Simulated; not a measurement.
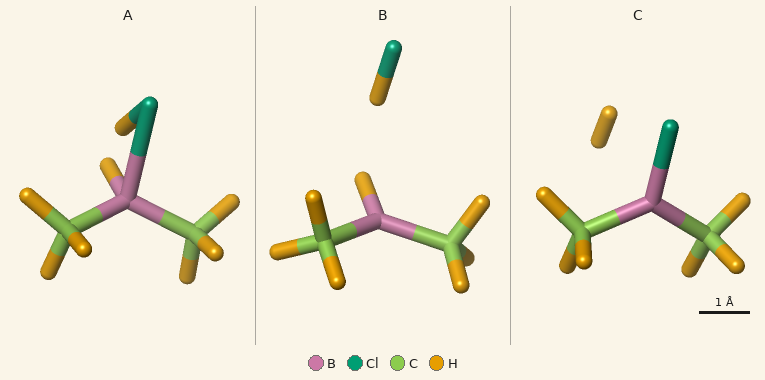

Three geometries of C2H8BCl: a saddle point and the two relaxed ends that it joins, in shuffled order. The picture is a stick view, seen at a tilt. Sticks join atoms that are closer than about 1.2 times the sum of their covalent radii (a little more with hydrogen).

Stationary points at PBE0-D4/def2-TZVP, single-point energies with CCSD(T)/CBS, BHLYP-D4, RPA@PBE (def2-TZVPP where no basis is named). The energies are electronic, without zero-point or thermal terms, and both ends are the relaxed geometries reached downhill from the saddle, with any fragments still in contact. CCSD(T)/CBS stands for a frozen-core estimate: MP2 correlation extrapolated from def2-TZVPP and def2-QZVPP, CCSD(T) minus MP2 from the smaller set.

Which frame is the transition state, what reaction does it lead through, and what barrier is to be expected?

Answer. Frame A is the saddle point. Counted by bonded pieces, C holds C₂H₆BCl + H₂ and B holds C₂H₇B + HCl. From C over the saddle to B, bonds form: B–H (3.23 → 1.29 → 1.21 Å), Cl–H (3.37 → 1.50 → 1.29 Å). Bonds break: B–Cl (1.77 → 2.22 → 3.56 Å), H–H (0.75 → 1.09 → 1.81 Å). The saddle has one imaginary mode, 655i cm⁻¹. The end C keeps a soft imaginary mode of 61i cm⁻¹, so it isn't quite a minimum. The end B keeps a soft imaginary mode of 36i cm⁻¹, so it isn't quite a minimum. With CCSD(T)/CBS the barrier is 32.3 kcal/mol from C and 12.9 kcal/mol from B, and B lies 19.4 kcal/mol above C.

```csv
level,barrier from C (kcal/mol),barrier from B (kcal/mol),B less C (kcal/mol)
CCSD(T)/CBS,32.3,12.9,19.4
BHLYP-D4,34.6,16.6,17.9
RPA@PBE,32.6,13.9,18.7
```

Against CCSD(T)/CBS, RPA@PBE comes closest on the barrier from C (+0.3 kcal/mol) and BHLYP-D4 misses most (+2.2 kcal/mol).

Limits of the set-up: the start holds two separate molecules, 3.0 Å apart at their closest, whose relative position is a soft coordinate.

Time and hardware: 9 of the runs behind this (inputs of 12 atoms) took 2.2 s to 2.1 min of wall time each (median 4.3 s), on 4 threads of Arm Neoverse V1. Of these: BHLYP-D4/def2-TZVPP (3 runs), 2.2 to 2.3 s each; PBE0-D4/def2-TZVP vibrational analysis (3 runs), 1.9 to 2.1 min each. Launch command: `dft run in.yaml --threads 4 --pin off --events-out ev --progress --plain --max-ram 9574MiB`. The times give a sense of scale, and aren't a controlled comparison. The hosts were shared, and the program was a development build.
